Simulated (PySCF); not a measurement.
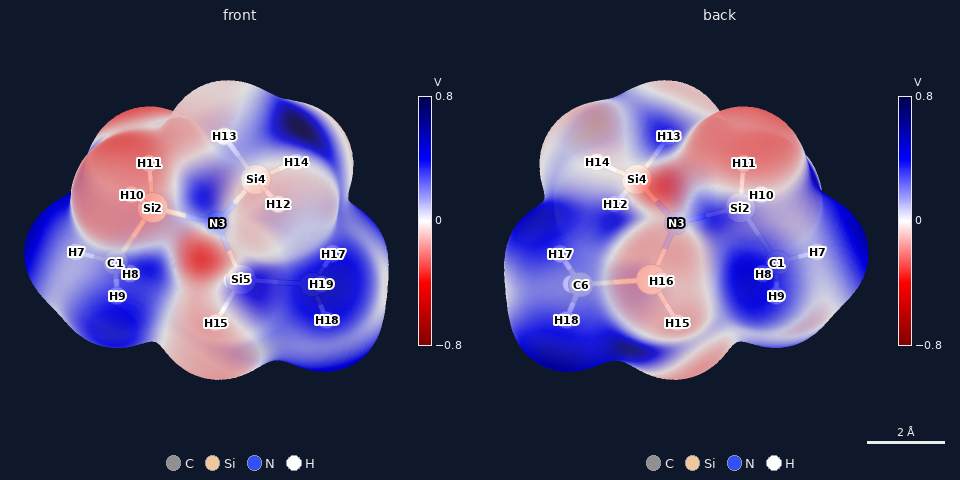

C2H13NSi3 (SMILES C[SiH2]N([SiH3])[SiH2]C). The electrostatic potential painted on the density surface at 0.001 e/bohr³, seen from the front and from behind; red is negative and blue positive.

Geometry: GFN2-xTB.

Theory: wB97X-D/def2-SVPD, SCF density, gas phase (PySCF 2.14.0).

Input

```
{"job": {"kind": "uv", "xc": "wB97X-D", "basis": "def2-SVPD", "nstates": 8, "ntriplets": 3}, "charge": 0, "multiplicity": 1}
C     -2.150130    -1.775056     0.580121
Si    -1.886124    -0.045099    -0.132056
N     -0.214502     0.451895    -0.017038
Si     0.195912     2.089496    -0.460209
Si     1.017057    -0.686261     0.473690
C      2.737569     0.095540     0.424302
H     -3.194091    -2.059546     0.496588
H     -1.560839    -2.518551     0.054574
H     -1.876981    -1.821577     1.628836
H     -2.697750     0.919989     0.621521
H     -2.277045    -0.031336    -1.549976
H      0.814403     2.757240     0.688184
H     -1.041621     2.770428    -0.833367
H      1.115109     2.072419    -1.601196
H      0.728015    -1.129265     1.846269
H      0.989129    -1.836004    -0.443479
H      2.997236     0.427470    -0.575266
H      3.485770    -0.625752     0.736783
H      2.809080     0.953220     1.084587
```

Run with:

```sh
OMP_NUM_THREADS=1 python probes_run.py task.json out
```

> Describe the electrostatic potential map.

The most negative region (about −0.3 V) lies over N3, H10 and H11, the most positive (about +0.7 V) over Si4 and Si5.

> How polar is the molecule by this calculation?

Its dipole moment is 0.66 D.

The TDDFT wB97X-D/def2-SVPD run behind this (19 atoms in its input) needed 3.3 min (wall time) on one thread of Intel Xeon at 2.5 GHz, with a peak memory of 1 GiB. The host was shared, so the time is rough.
